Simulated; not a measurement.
# Work function of S/Ni(100)

A slab of S/Ni(100) between vacuum on both sides (PBE, 7 × 7 k-points in the plane). The curve is the electrostatic potential energy of an electron, averaged over planes parallel to the surface; zero is the Fermi level.

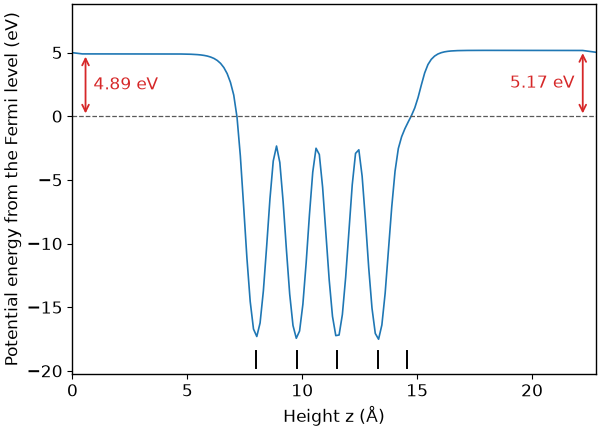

Away from the slab the potential is flat, and its height above the Fermi level is the work function: 5.17 eV on the upper face and 4.89 eV on the lower one. The difference of 0.28 eV is the step that the slab's dipole makes between its two sides. The ticks at the foot mark the five atomic layers, the adsorbate among them, 6.6 Å from the first to the last. There is one S atom to 24.8 Å² of surface. S sits on the upper face alone. The lower face is bare. Near the atoms the curve depends on how their cores are smoothed; only its flat parts count here. With so few layers the work function can still change by about a tenth of an eV as the slab grows.

Values given without a source come from calculations.

The run (SCF, PBE, spin-polarised, Ni16S, 17 atoms, k-mesh 7×7×1, cutoff 420 eV) took 5.2 min on 4 threads of Arm Neoverse N1, shared host.
